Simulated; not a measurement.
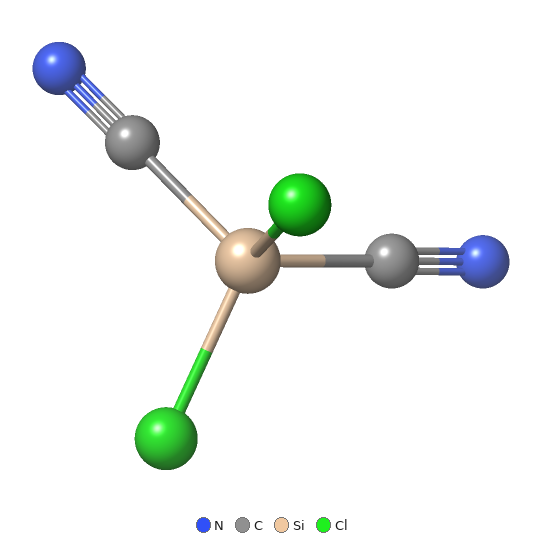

The picture shows the input geometry.

The calculation was set up as follows.

```yaml
crystal:
  periodic: [false, false, false]
  atoms:
    - {symbol: N, position_ang: [-1.734354, 0.703946, 1.957345]}
    - {symbol: C, position_ang: [-0.961764, 0.560133, 1.116167]}
    - {symbol: Si, position_ang: [0.269449, 0.346890, -0.219752]}
    - {symbol: Cl, position_ang: [-0.341008, 1.355978, -1.845461]}
    - {symbol: Cl, position_ang: [2.066122, 0.959204, 0.436673]}
    - {symbol: C, position_ang: [0.351863, -1.436809, -0.616822]}
    - {symbol: N, position_ang: [0.410991, -2.557343, -0.873850]}
basis:
  gaussian: {orbitals: def2-SVP}
hamiltonian: {xc: {name: r2SCAN}}
md: {timestep: 2 fs, n_steps: 30, ensemble: nvt_nose_hoover, temperature: 1500, initial_velocities: maxwell_boltzmann, seed: 26}
```

It was started with:

```sh
dft run in.yaml --threads 4 --pin off --events-out ev --progress --plain --max-ram 10444MiB
```

Output (its end):

```
mean field -37958.54884615 eV, -1394.9509408677 hartree, gradient 9.6e-6 eV, S^2 0.000000; 1 other end points of the search recorded, 0 dependent functions left out
the calculation of the forces begins
reference -37958.54885226 eV, -1394.9509410921 hartree; 37, 37 occupied and 73, 73 virtual orbitals, 1246 factors
md step    30: t =    60.00 fs  T =   652.4 K  F+E_penalty+E_count = -37958.54884615 eV  E_kin = 0.421662 eV  conserved = -37958.21021392 eV  (31 SCF iters)
Total energy: -37958.54885226 eV, -1394.9509410921 hartree
Atom 0 at    -1.667399     0.539359     1.901660 Å, force     1.568016    -0.131935    -1.153604 eV/Å
Atom 1 at    -0.812237     0.428486     1.092033 Å, force    -1.628129    -0.146582     0.018443 eV/Å
Atom 2 at     0.335700     0.233438    -0.429481 Å, force    -0.780739     2.273337     3.227499 eV/Å
Atom 3 at    -0.301829     1.533428    -1.793179 Å, force    -0.400675    -0.016313    -1.104298 eV/Å
Atom 4 at     1.965310     1.037330     0.429564 Å, force     1.280233     0.090063    -0.047575 eV/Å
Atom 5 at     0.429485    -1.510522    -0.541513 Å, force    -0.022901    -0.668245    -0.937036 eV/Å
Atom 6 at     0.172403    -2.636011    -0.555854 Å, force    -0.015805    -1.400325    -0.003429 eV/Å
Dipole moment:     0.382414     0.232879    -0.623274 e Å
```

Self-consistency was reached.

The calculation behind this (7 atoms in its input) needed 60 s of wall time on 4 threads of Arm Neoverse V2. The host was shared, and the program was a development build.
